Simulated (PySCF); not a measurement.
# EPR calculation, with input and output: CH$_{4}$OSSi

The run: EPR calculation of CH$_{4}$OSSi, multiplicity 3, SMILES O[C]S[SiH3]. Method and program: UKS BHandHLYP, IGLO-III on C O S Si, pcH-1 on H, non-relativistic, mean-field spin-orbit, GIAO (PySCF 2.14.0).

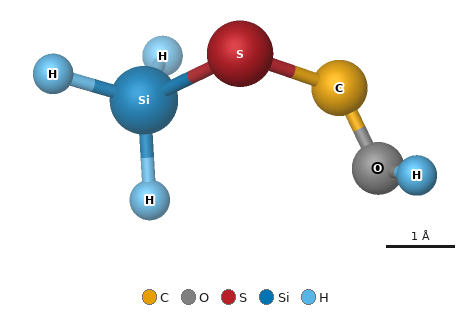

Figure 1. The input geometry (ball-and-stick view, seen at a tilt). Bond lengths as drawn: C–O 1.32 Å, C–S 1.74 Å, H–O 0.97 Å, H–Si 1.49 Å and S–Si 2.17 Å.

Results in brief:

| quantity | value |
| --- | --- |
| outcome | converged |
| total energy | −803.302644 hartree |
| ⟨S²⟩ | 2.013 |
| isotropic g | 2.0026 |
| hardware | 1 CPU thread, shared host |
| wall time | 34 s |
| peak memory | 0.59 GiB |

Input file:
```
{"job": {"kind": "epr", "xc": "BHandHLYP"}, "charge": 0, "multiplicity": 3}
C     -1.495339     0.264957     0.534969
O     -2.219515    -0.178961    -0.481094
S     -0.085833     1.279079     0.508525
Si     1.427536    -0.226926     0.101915
H     -2.903515     0.463264    -0.731509
H      1.424652    -1.252705     1.183016
H      2.731356     0.498441     0.070417
H      1.165961    -0.876172    -1.214626
```

The first line tells a small driver script what to run in PySCF; the rest is the geometry in Å.

Launched with:
```bash
OMP_NUM_THREADS=1 python <driver script> task.json out
```

Log:
```
UKS, coarse grid
  cycle   1  E = -803.23612556  |g| = 3.72e-01
  cycle   2  E = -803.24494078  |g| = 3.96e-01
  cycle   3  E = -803.29959313  |g| = 5.99e-02
  cycle   4  E = -803.30199686  |g| = 2.01e-02
  cycle   5  E = -803.30249589  |g| = 9.03e-03
  cycle   6  E = -803.30260478  |g| = 3.71e-03
  cycle   7  E = -803.30262728  |g| = 1.74e-03
  cycle   8  E = -803.30263129  |g| = 7.18e-04
UKS, final grid
  cycle   1  E = -803.30264362  |g| = 5.84e-04
  cycle   2  E = -803.30264374  |g| = 6.04e-04
  cycle   3  E = -803.30264394  |g| = 1.08e-04
  cycle   4  E = -803.30264398  |g| = 5.74e-05
  cycle   5  E = -803.30264398  |g| = 6.67e-06
E = -803.30264398 Eh   <S^2> = 2.0129 (exact 2.0000)
g shifts (ppm)      1          2          3
  rmc          -194       -194       -194
  gc             35         12        -30
  oz_so        -490        403       1400
  total        -648        221       1176
hyperfine (MHz)  atom isotope    a_iso     a_fc   dipolar eigenvalues
    0   13C     383.54     383.62    -69.60      9.25     60.35
    1   17O     -57.35     -57.33    -23.80      6.21     17.59
    2   33S      29.17      29.24    -14.03     -8.96     22.98
    3  29Si     -48.39     -48.47     -8.95      4.06      4.89
    4    1H      65.88      65.85    -10.36     -6.91     17.28
    5    1H       0.76       0.76     -2.31     -1.44      3.75
    6    1H      15.44      15.44     -1.53     -0.76      2.30
    7    1H      -0.72      -0.72     -2.03     -1.25      3.27
zero-field splitting (cm-1)  D = 0.7693  E = 0.0939  (spin-spin 0.5153, spin-orbit 0.2796)
```

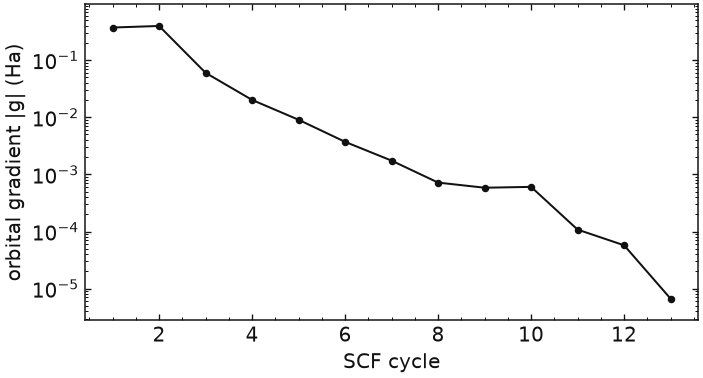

Figure 2. Convergence of the self-consistent field: orbital gradient |g| against the SCF cycle. All cycles printed in the log are drawn one after another.

Hardware: one thread of Arm Neoverse V1. The machine was shared with other jobs.
